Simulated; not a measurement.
Molecular dynamics, with input and output: GaNH4 (part 1 of 4)

The run: molecular dynamics of GaNH4. Method and program: RKS BHLYP-D4/def2-SVP.

It belongs to a series of runs on one base structure; here: dynamics from the start. Figures and captions count atoms from 1; the log counts them from 0 in places.

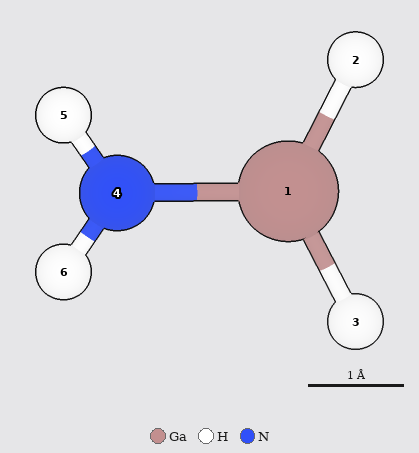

The structure as given in the input (ball-and-stick view, seen on its broad side; atoms are numbered from 1 in the order of the input). Sticks mark near contacts. Bond lengths as drawn: Ga–H 1.56 Å, Ga–N 1.81 Å and H–N 1.01 Å.

Input
```yaml
crystal:
  periodic: [false, false, false]
  atoms:
    - { symbol: Ga, position_ang: [-0.02079, 2.0e-05, -0.011994] }
    - { symbol: H, position_ang: [-0.066786, -0.415715, 1.489208] }
    - { symbol: H, position_ang: [1.256287, 0.415786, -0.802428] }
    - { symbol: "N", position_ang: [-1.585955, -2.1e-05, -0.915668] }
    - { symbol: H, position_ang: [-2.473718, -0.248939, -0.513552] }
    - { symbol: H, position_ang: [-1.681539, 0.248868, -1.885566] }
basis:
  gaussian: { orbitals: def2-SVP }
hamiltonian:
  xc: { name: BHLYP }
  dispersion: d4
md:
  timestep: 0.5
  n_steps: 166
  ensemble: nvt_nose_hoover
  temperature: 1000.0
  initial_velocities: maxwell_boltzmann
  seed: 640810
  nose_hoover: { tau: 100.0, chain_length: 1 }
```

Run as:
```bash
dft run input.yaml --threads 1 --pin off --max-ram 2048MiB --backend cpu --events-out ev --progress --plain --runs-dir out
```

What the program printed
```
Engine: dft, aarch64-unknown-linux-gnu
Functional definition: BHLYP
  parameter a = 0.5
  exchange = (1 - a)*b88_x + a*exact_x
  correlation = lyp_c
718 factors; integrals over basis functions are off by at most 4.4e-4 eV
mean field evaluation 1: about -53919.1896 eV, gradient 4.8e1 eV
mean field evaluation 2: about -53914.3740 eV, gradient 6.4e1 eV
mean field evaluation 4: about -53923.7090 eV, gradient 6.7e-1 eV
mean field evaluation 8: about -53923.7256 eV, gradient 7.1e-2 eV
mean field -53923.72560830 eV, -1981.6603652909 hartree, gradient 2.1e-5 eV, S^2 0.000000; 0 other end points of the search recorded, 0 dependent functions left out
the calculation of the forces begins
reference -53923.72575796 eV, -1981.6603707908 hartree; 21, 21 occupied and 45, 45 virtual orbitals, 718 factors
md step     0: t =     0.00 fs  T =  1000.0 K  F+E_penalty+E_count = -53923.82116444 eV  E_kin = 0.517040 eV  conserved = -53923.30412444 eV  (24 SCF iters)
these checks for a lower state are left out or cut short: starts, cluster_reference, orbital_swaps, neighbouring_geometries, increment
718 factors; integrals over basis functions are off by at most 4.9e-4 eV
mean field evaluation 16: about -53923.6893 eV, gradient 1.6e0 eV
mean field -53923.71176678 eV, -1981.6598566247 hartree, gradient 9.0e-6 eV, S^2 0.000000; 0 other end points of the search recorded, 0 dependent functions left out
the calculation of the forces begins
reference -53923.71191651 eV, -1981.6598621269 hartree; 21, 21 occupied and 45, 45 virtual orbitals, 718 factors
md step     1: t =     0.50 fs  T =   973.6 K  F+E_penalty+E_count = -53923.80730855 eV  E_kin = 0.503385 eV  conserved = -53923.30392342 eV  (29 SCF iters, 3 dispersion substeps)
[... from here on the SCF iterations and repeated set-up lines of each step are left out, up to the last step ...]
md step     2: t =     1.00 fs  T =   902.4 K  F+E_penalty+E_count = -53923.76977434 eV  E_kin = 0.466577 eV  conserved = -53923.30319873 eV  (29 SCF iters, 3 dispersion substeps)
md step     3: t =     1.50 fs  T =   808.1 K  F+E_penalty+E_count = -53923.72009835 eV  E_kin = 0.417801 eV  conserved = -53923.30230100 eV  (29 SCF iters, 3 dispersion substeps)
md step     4: t =     2.00 fs  T =   717.2 K  F+E_penalty+E_count = -53923.67242851 eV  E_kin = 0.370796 eV  conserved = -53923.30164276 eV  (29 SCF iters, 3 dispersion substeps)
md step     5: t =     2.50 fs  T =   649.4 K  F+E_penalty+E_count = -53923.63719294 eV  E_kin = 0.335744 eV  conserved = -53923.30146961 eV  (29 SCF iters, 3 dispersion substeps)
md step     6: t =     3.00 fs  T =   610.5 K  F+E_penalty+E_count = -53923.61733042 eV  E_kin = 0.315638 eV  conserved = -53923.30172894 eV  (28 SCF iters, 3 dispersion substeps)
md step     7: t =     3.50 fs  T =   593.4 K  F+E_penalty+E_count = -53923.60894566 eV  E_kin = 0.306831 eV  conserved = -53923.30217208 eV  (28 SCF iters, 3 dispersion substeps)
md step     8: t =     4.00 fs  T =   585.1 K  F+E_penalty+E_count = -53923.60500450 eV  E_kin = 0.302532 eV  conserved = -53923.30255587 eV  (28 SCF iters, 3 dispersion substeps)
md step     9: t =     4.50 fs  T =   573.5 K  F+E_penalty+E_count = -53923.59915180 eV  E_kin = 0.296519 eV  conserved = -53923.30274920 eV  (28 SCF iters, 3 dispersion substeps)
md step    10: t =     5.00 fs  T =   552.0 K  F+E_penalty+E_count = -53923.58796635 eV  E_kin = 0.285413 eV  conserved = -53923.30270694 eV  (28 SCF iters, 3 dispersion substeps)
md step    11: t =     5.50 fs  T =   521.4 K  F+E_penalty+E_count = -53923.57183314 eV  E_kin = 0.269605 eV  conserved = -53923.30242411 eV  (28 SCF iters, 3 dispersion substeps)
md step    12: t =     6.00 fs  T =   489.9 K  F+E_penalty+E_count = -53923.55499450 eV  E_kin = 0.253276 eV  conserved = -53923.30196064 eV  (29 SCF iters, 3 dispersion substeps)
md step    13: t =     6.50 fs  T =   470.4 K  F+E_penalty+E_count = -53923.54444607 eV  E_kin = 0.243232 eV  conserved = -53923.30150603 eV  (29 SCF iters, 3 dispersion substeps)
md step    14: t =     7.00 fs  T =   475.6 K  F+E_penalty+E_count = -53923.54690733 eV  E_kin = 0.245903 eV  conserved = -53923.30135145 eV  (28 SCF iters, 3 dispersion substeps)
md step    15: t =     7.50 fs  T =   509.0 K  F+E_penalty+E_count = -53923.56445161 eV  E_kin = 0.263161 eV  conserved = -53923.30170282 eV  (28 SCF iters, 3 dispersion substeps)
md step    16: t =     8.00 fs  T =   560.0 K  F+E_penalty+E_count = -53923.59155073 eV  E_kin = 0.289561 eV  conserved = -53923.30247888 eV  (26 SCF iters, 3 dispersion substeps)
md step    17: t =     8.50 fs  T =   606.6 K  F+E_penalty+E_count = -53923.61638260 eV  E_kin = 0.313641 eV  conserved = -53923.30332160 eV  (29 SCF iters, 3 dispersion substeps)
md step    18: t =     9.00 fs  T =   624.9 K  F+E_penalty+E_count = -53923.62623911 eV  E_kin = 0.323104 eV  conserved = -53923.30381644 eV  (29 SCF iters, 3 dispersion substeps)
md step    19: t =     9.50 fs  T =   601.2 K  F+E_penalty+E_count = -53923.61377761 eV  E_kin = 0.310833 eV  conserved = -53923.30373391 eV  (29 SCF iters, 3 dispersion substeps)
md step    20: t =    10.00 fs  T =   538.2 K  F+E_penalty+E_count = -53923.58052234 eV  E_kin = 0.278284 eV  conserved = -53923.30313288 eV  (29 SCF iters, 3 dispersion substeps)
md step    21: t =    10.50 fs  T =   453.8 K  F+E_penalty+E_count = -53923.53594971 eV  E_kin = 0.234622 eV  conserved = -53923.30232040 eV  (30 SCF iters, 3 dispersion substeps)
md step    22: t =    11.00 fs  T =   371.7 K  F+E_penalty+E_count = -53923.49278192 eV  E_kin = 0.192180 eV  conserved = -53923.30168153 eV  (30 SCF iters, 3 dispersion substeps)
md step    23: t =    11.50 fs  T =   311.0 K  F+E_penalty+E_count = -53923.46110280 eV  E_kin = 0.160804 eV  conserved = -53923.30145656 eV  (30 SCF iters, 3 dispersion substeps)
md step    24: t =    12.00 fs  T =   279.0 K  F+E_penalty+E_count = -53923.44464540 eV  E_kin = 0.144251 eV  conserved = -53923.30162404 eV  (30 SCF iters, 3 dispersion substeps)
md step    25: t =    12.50 fs  T =   271.3 K  F+E_penalty+E_count = -53923.44097079 eV  E_kin = 0.140283 eV  conserved = -53923.30199056 eV  (30 SCF iters, 3 dispersion substeps)
md step    26: t =    13.00 fs  T =   277.2 K  F+E_penalty+E_count = -53923.44432842 eV  E_kin = 0.143347 eV  conserved = -53923.30236138 eV  (30 SCF iters, 3 dispersion substeps)
md step    27: t =    13.50 fs  T =   285.5 K  F+E_penalty+E_count = -53923.44874500 eV  E_kin = 0.147593 eV  conserved = -53923.30261747 eV  (29 SCF iters, 3 dispersion substeps)
md step    28: t =    14.00 fs  T =   288.1 K  F+E_penalty+E_count = -53923.45008202 eV  E_kin = 0.148952 eV  conserved = -53923.30268697 eV  (30 SCF iters, 3 dispersion substeps)
md step    29: t =    14.50 fs  T =   283.2 K  F+E_penalty+E_count = -53923.44727650 eV  E_kin = 0.146406 eV  conserved = -53923.30252439 eV  (30 SCF iters, 3 dispersion substeps)
md step    30: t =    15.00 fs  T =   275.7 K  F+E_penalty+E_count = -53923.44295078 eV  E_kin = 0.142536 eV  conserved = -53923.30216822 eV  (30 SCF iters, 3 dispersion substeps)
md step    31: t =    15.50 fs  T =   275.9 K  F+E_penalty+E_count = -53923.44259211 eV  E_kin = 0.142637 eV  conserved = -53923.30181217 eV  (30 SCF iters, 3 dispersion substeps)
md step    32: t =    16.00 fs  T =   293.4 K  F+E_penalty+E_count = -53923.45145147 eV  E_kin = 0.151676 eV  conserved = -53923.30174508 eV  (30 SCF iters, 3 dispersion substeps)
md step    33: t =    16.50 fs  T =   329.2 K  F+E_penalty+E_count = -53923.47022030 eV  E_kin = 0.170188 eV  conserved = -53923.30213045 eV  (29 SCF iters, 3 dispersion substeps)
md step    34: t =    17.00 fs  T =   371.7 K  F+E_penalty+E_count = -53923.49272904 eV  E_kin = 0.192159 eV  conserved = -53923.30281884 eV  (26 SCF iters, 3 dispersion substeps)
md step    35: t =    17.50 fs  T =   400.9 K  F+E_penalty+E_count = -53923.50828869 eV  E_kin = 0.207296 eV  conserved = -53923.30341401 eV  (29 SCF iters, 3 dispersion substeps)
md step    36: t =    18.00 fs  T =   399.9 K  F+E_penalty+E_count = -53923.50768390 eV  E_kin = 0.206752 eV  conserved = -53923.30353854 eV  (29 SCF iters, 3 dispersion substeps)
md step    37: t =    18.50 fs  T =   364.8 K  F+E_penalty+E_count = -53923.48891226 eV  E_kin = 0.188629 eV  conserved = -53923.30307267 eV  (30 SCF iters, 3 dispersion substeps)
md step    38: t =    19.00 fs  T =   309.0 K  F+E_penalty+E_count = -53923.45902463 eV  E_kin = 0.159751 eV  conserved = -53923.30222919 eV  (30 SCF iters, 3 dispersion substeps)
md step    39: t =    19.50 fs  T =   256.3 K  F+E_penalty+E_count = -53923.43084604 eV  E_kin = 0.132497 eV  conserved = -53923.30144943 eV  (30 SCF iters, 3 dispersion substeps)
md step    40: t =    20.00 fs  T =   229.0 K  F+E_penalty+E_count = -53923.41628568 eV  E_kin = 0.118385 eV  conserved = -53923.30112903 eV  (24 SCF iters, 3 dispersion substeps)
md step    41: t =    20.50 fs  T =   236.6 K  F+E_penalty+E_count = -53923.42034129 eV  E_kin = 0.122339 eV  conserved = -53923.30135901 eV  (24 SCF iters, 3 dispersion substeps)
md step    42: t =    21.00 fs  T =   273.1 K  F+E_penalty+E_count = -53923.43961692 eV  E_kin = 0.141211 eV  conserved = -53923.30190814 eV  (24 SCF iters, 3 dispersion substeps)
md step    43: t =    21.50 fs  T =   322.7 K  F+E_penalty+E_count = -53923.46564289 eV  E_kin = 0.166870 eV  conserved = -53923.30245125 eV  (30 SCF iters, 3 dispersion substeps)
md step    44: t =    22.00 fs  T =   369.2 K  F+E_penalty+E_count = -53923.48978418 eV  E_kin = 0.190888 eV  conserved = -53923.30278418 eV  (30 SCF iters, 3 dispersion substeps)
md step    45: t =    22.50 fs  T =   402.0 K  F+E_penalty+E_count = -53923.50655510 eV  E_kin = 0.207826 eV  conserved = -53923.30285748 eV  (30 SCF iters, 3 dispersion substeps)
md step    46: t =    23.00 fs  T =   418.4 K  F+E_penalty+E_count = -53923.51463430 eV  E_kin = 0.216327 eV  conserved = -53923.30269794 eV  (29 SCF iters, 3 dispersion substeps)
md step    47: t =    23.50 fs  T =   423.3 K  F+E_penalty+E_count = -53923.51654241 eV  E_kin = 0.218847 eV  conserved = -53923.30236134 eV  (30 SCF iters, 3 dispersion substeps)
md step    48: t =    24.00 fs  T =   426.8 K  F+E_penalty+E_count = -53923.51766587 eV  E_kin = 0.220658 eV  conserved = -53923.30195759 eV  (30 SCF iters, 3 dispersion substeps)
md step    49: t =    24.50 fs  T =   440.8 K  F+E_penalty+E_count = -53923.52436395 eV  E_kin = 0.227930 eV  conserved = -53923.30168015 eV  (30 SCF iters, 3 dispersion substeps)
md step    50: t =    25.00 fs  T =   473.3 K  F+E_penalty+E_count = -53923.54089361 eV  E_kin = 0.244718 eV  conserved = -53923.30174116 eV  (30 SCF iters, 3 dispersion substeps)
md step    51: t =    25.50 fs  T =   522.1 K  F+E_penalty+E_count = -53923.56622636 eV  E_kin = 0.269929 eV  conserved = -53923.30221713 eV  (30 SCF iters, 3 dispersion substeps)
md step    52: t =    26.00 fs  T =   573.3 K  F+E_penalty+E_count = -53923.59304600 eV  E_kin = 0.296428 eV  conserved = -53923.30293427 eV  (29 SCF iters, 3 dispersion substeps)
md step    53: t =    26.50 fs  T =   606.7 K  F+E_penalty+E_count = -53923.61047162 eV  E_kin = 0.313684 eV  conserved = -53923.30353707 eV  (26 SCF iters, 3 dispersion substeps)
md step    54: t =    27.00 fs  T =   605.4 K  F+E_penalty+E_count = -53923.60949609 eV  E_kin = 0.313014 eV  conserved = -53923.30368341 eV  (29 SCF iters, 3 dispersion substeps)
md step    55: t =    27.50 fs  T =   565.9 K  F+E_penalty+E_count = -53923.58820139 eV  E_kin = 0.292611 eV  conserved = -53923.30323455 eV  (29 SCF iters, 3 dispersion substeps)
md step    56: t =    28.00 fs  T =   501.9 K  F+E_penalty+E_count = -53923.55381394 eV  E_kin = 0.259514 eV  conserved = -53923.30235250 eV  (30 SCF iters, 3 dispersion substeps)
md step    57: t =    28.50 fs  T =   439.2 K  F+E_penalty+E_count = -53923.52011567 eV  E_kin = 0.227083 eV  conserved = -53923.30145261 eV  (30 SCF iters, 3 dispersion substeps)
md step    58: t =    29.00 fs  T =   404.0 K  F+E_penalty+E_count = -53923.50107745 eV  E_kin = 0.208859 eV  conserved = -53923.30097316 eV  (30 SCF iters, 3 dispersion substeps)
md step    59: t =    29.50 fs  T =   410.4 K  F+E_penalty+E_count = -53923.50422294 eV  E_kin = 0.212215 eV  conserved = -53923.30109194 eV  (30 SCF iters, 3 dispersion substeps)
md step    60: t =    30.00 fs  T =   455.8 K  F+E_penalty+E_count = -53923.52786778 eV  E_kin = 0.235665 eV  conserved = -53923.30164422 eV  (30 SCF iters, 3 dispersion substeps)
md step    61: t =    30.50 fs  T =   524.1 K  F+E_penalty+E_count = -53923.56345481 eV  E_kin = 0.270999 eV  conserved = -53923.30230832 eV  (29 SCF iters, 3 dispersion substeps)
md step    62: t =    31.00 fs  T =   595.5 K  F+E_penalty+E_count = -53923.60038880 eV  E_kin = 0.307884 eV  conserved = -53923.30283331 eV  (30 SCF iters, 3 dispersion substeps)
md step    63: t =    31.50 fs  T =   653.3 K  F+E_penalty+E_count = -53923.63003104 eV  E_kin = 0.337789 eV  conserved = -53923.30310795 eV  (30 SCF iters, 3 dispersion substeps)
md step    64: t =    32.00 fs  T =   688.5 K  F+E_penalty+E_count = -53923.64764088 eV  E_kin = 0.355984 eV  conserved = -53923.30310676 eV  (30 SCF iters, 3 dispersion substeps)
md step    65: t =    32.50 fs  T =   700.3 K  F+E_penalty+E_count = -53923.65287539 eV  E_kin = 0.362088 eV  conserved = -53923.30284694 eV  (30 SCF iters, 3 dispersion substeps)
md step    66: t =    33.00 fs  T =   695.7 K  F+E_penalty+E_count = -53923.64944183 eV  E_kin = 0.359705 eV  conserved = -53923.30241507 eV  (30 SCF iters, 3 dispersion substeps)
md step    67: t =    33.50 fs  T =   686.4 K  F+E_penalty+E_count = -53923.64361135 eV  E_kin = 0.354902 eV  conserved = -53923.30200624 eV  (30 SCF iters, 3 dispersion substeps)
md step    68: t =    34.00 fs  T =   683.2 K  F+E_penalty+E_count = -53923.64119392 eV  E_kin = 0.353240 eV  conserved = -53923.30186833 eV  (30 SCF iters, 3 dispersion substeps)
md step    69: t =    34.50 fs  T =   689.1 K  F+E_penalty+E_count = -53923.64389240 eV  E_kin = 0.356293 eV  conserved = -53923.30213807 eV  (30 SCF iters, 3 dispersion substeps)
md step    70: t =    35.00 fs  T =   696.1 K  F+E_penalty+E_count = -53923.64744037 eV  E_kin = 0.359919 eV  conserved = -53923.30269600 eV  (30 SCF iters, 3 dispersion substeps)
md step    71: t =    35.50 fs  T =   688.9 K  F+E_penalty+E_count = -53923.64354456 eV  E_kin = 0.356167 eV  conserved = -53923.30319402 eV  (25 SCF iters, 3 dispersion substeps)
md step    72: t =    36.00 fs  T =   654.3 K  F+E_penalty+E_count = -53923.62512972 eV  E_kin = 0.338313 eV  conserved = -53923.30326029 eV  (30 SCF iters, 3 dispersion substeps)
md step    73: t =    36.50 fs  T =   592.1 K  F+E_penalty+E_count = -53923.59187030 eV  E_kin = 0.306165 eV  conserved = -53923.30273704 eV  (30 SCF iters, 3 dispersion substeps)
md step    74: t =    37.00 fs  T =   518.6 K  F+E_penalty+E_count = -53923.55240039 eV  E_kin = 0.268134 eV  conserved = -53923.30182801 eV  (30 SCF iters, 3 dispersion substeps)
md step    75: t =    37.50 fs  T =   460.4 K  F+E_penalty+E_count = -53923.52103257 eV  E_kin = 0.238031 eV  conserved = -53923.30103585 eV  (30 SCF iters, 3 dispersion substeps)
md step    76: t =    38.00 fs  T =   440.5 K  F+E_penalty+E_count = -53923.51012897 eV  E_kin = 0.227775 eV  conserved = -53923.30083000 eV  (30 SCF iters, 3 dispersion substeps)
md step    77: t =    38.50 fs  T =   465.6 K  F+E_penalty+E_count = -53923.52308384 eV  E_kin = 0.240729 eV  conserved = -53923.30128182 eV  (28 SCF iters, 3 dispersion substeps)
md step    78: t =    39.00 fs  T =   523.2 K  F+E_penalty+E_count = -53923.55314789 eV  E_kin = 0.270523 eV  conserved = -53923.30205033 eV  (28 SCF iters, 3 dispersion substeps)
md step    79: t =    39.50 fs  T =   591.1 K  F+E_penalty+E_count = -53923.58836524 eV  E_kin = 0.305647 eV  conserved = -53923.30271221 eV  (28 SCF iters, 3 dispersion substeps)
md step    80: t =    40.00 fs  T =   649.0 K  F+E_penalty+E_count = -53923.61798203 eV  E_kin = 0.335568 eV  conserved = -53923.30304699 eV  (28 SCF iters, 3 dispersion substeps)
md step    81: t =    40.50 fs  T =   685.4 K  F+E_penalty+E_count = -53923.63609842 eV  E_kin = 0.354374 eV  conserved = -53923.30305213 eV  (28 SCF iters, 3 dispersion substeps)
md step    82: t =    41.00 fs  T =   698.7 K  F+E_penalty+E_count = -53923.64203968 eV  E_kin = 0.361275 eV  conserved = -53923.30281786 eV  (28 SCF iters, 3 dispersion substeps)
md step    83: t =    41.50 fs  T =   695.1 K  F+E_penalty+E_count = -53923.63908283 eV  E_kin = 0.359419 eV  conserved = -53923.30245281 eV  (28 SCF iters, 3 dispersion substeps)
md step    84: t =    42.00 fs  T =   684.9 K  F+E_penalty+E_count = -53923.63268802 eV  E_kin = 0.354116 eV  conserved = -53923.30209573 eV  (29 SCF iters, 3 dispersion substeps)
md step    85: t =    42.50 fs  T =   678.0 K  F+E_penalty+E_count = -53923.62823917 eV  E_kin = 0.350570 eV  conserved = -53923.30192348 eV  (29 SCF iters, 3 dispersion substeps)
md step    86: t =    43.00 fs  T =   679.3 K  F+E_penalty+E_count = -53923.62830013 eV  E_kin = 0.351207 eV  conserved = -53923.30208108 eV  (29 SCF iters, 3 dispersion substeps)
md step    87: t =    43.50 fs  T =   684.0 K  F+E_penalty+E_count = -53923.63050321 eV  E_kin = 0.353680 eV  conserved = -53923.30255313 eV  (29 SCF iters, 3 dispersion substeps)
md step    88: t =    44.00 fs  T =   679.4 K  F+E_penalty+E_count = -53923.62790370 eV  E_kin = 0.351275 eV  conserved = -53923.30310699 eV  (29 SCF iters, 3 dispersion substeps)
md step    89: t =    44.50 fs  T =   650.6 K  F+E_penalty+E_count = -53923.61255365 eV  E_kin = 0.336378 eV  conserved = -53923.30338849 eV  (25 SCF iters, 3 dispersion substeps)
md step    90: t =    45.00 fs  T =   591.1 K  F+E_penalty+E_count = -53923.58083061 eV  E_kin = 0.305613 eV  conserved = -53923.30312251 eV  (29 SCF iters, 3 dispersion substeps)
md step    91: t =    45.50 fs  T =   510.1 K  F+E_penalty+E_count = -53923.53750539 eV  E_kin = 0.263725 eV  conserved = -53923.30230529 eV  (29 SCF iters, 3 dispersion substeps)
md step    92: t =    46.00 fs  T =   432.0 K  F+E_penalty+E_count = -53923.49560678 eV  E_kin = 0.223378 eV  conserved = -53923.30128943 eV  (29 SCF iters, 3 dispersion substeps)
```

Cost: the BHLYP-D4/def2-SVP dynamics run behind this (6 atoms in its input) took 5.2 min (wall time) on one thread of Arm Neoverse V1, with a peak memory of 0.12 GiB. The host was shared, so the time is rough. The program was a development build.
